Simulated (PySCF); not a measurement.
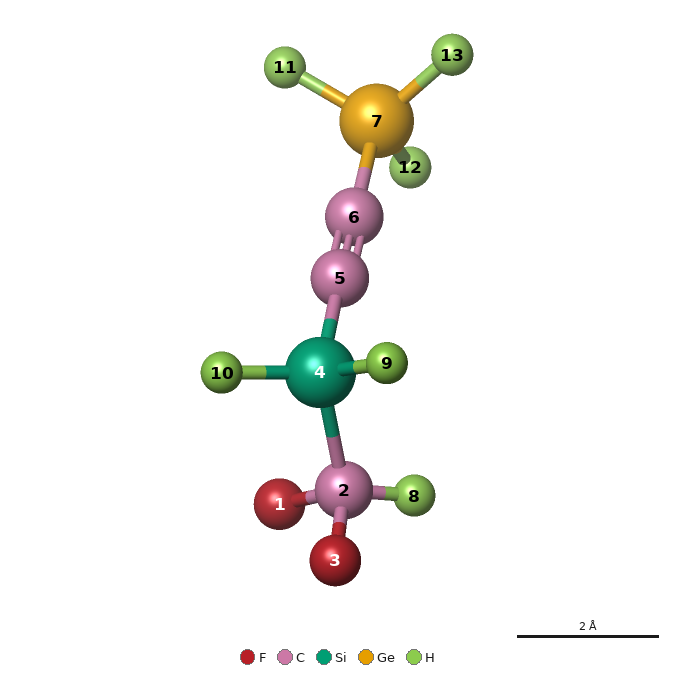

Atoms carry their numbers in the input. Computed geometry: PBE0-D3(BJ)/def2-SVP optimisation. No frequency run is at hand to confirm it as a minimum.

What are the angles F1–C2–F3, F1–C2–H8, C2–Si4–C5, C2–Si4–H9, C2–Si4–H10, F3–C2–Si4, F3–C2–H8, Si4–C2–H8, C5–Si4–H9, C5–C6–Ge7, C6–Ge7–H11, C6–Ge7–H12?

```csv
angle,degrees
F1–C2–F3,108.2
F1–C2–H8,107.9
C2–Si4–C5,108.4
C2–Si4–H9,108.4
C2–Si4–H10,108.1
F3–C2–Si4,109.0
F3–C2–H8,107.9
Si4–C2–H8,114.0
C5–Si4–H9,110.1
C5–C6–Ge7,179.9
C6–Ge7–H11,108.6
C6–Ge7–H12,108.3
```

Time and hardware: the PBE0-D3(BJ)/def2-SVP geometry optimisation behind this (13 atoms in its input) took 4.1 min (wall time) on one thread (processor not recorded).
